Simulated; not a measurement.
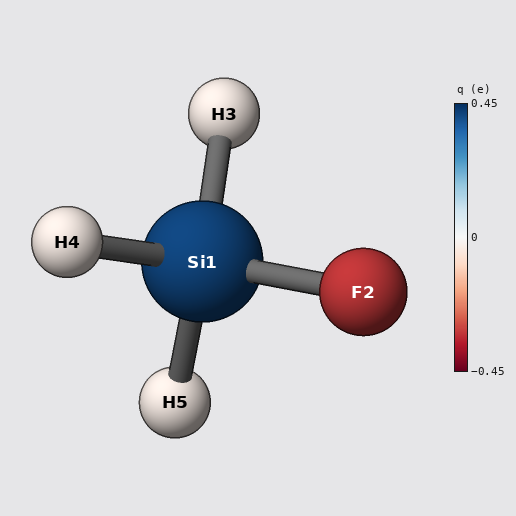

Atoms are coloured by their Mulliken charges. The computed structure is the end point of a PBE0-D4/def2-TZVP optimisation. No frequency run is at hand to confirm it as a minimum. Method: RKS PBE0-D4/def2-TZVP.

Give the Mulliken charges atom by atom.

```
atom  value (e)
 Si1       0.41
  F2      −0.32
  H3      −0.03
  H4      −0.03
  H5      −0.03
```

Mulliken values depend strongly on the basis set and can even reverse the polarity of a bond.

The PBE0-D4/def2-TZVP relaxation behind this (5 atoms in its input) took 1.7 s of wall time on 4 threads of Arm Neoverse V2. The host was shared, and the program was a development build.
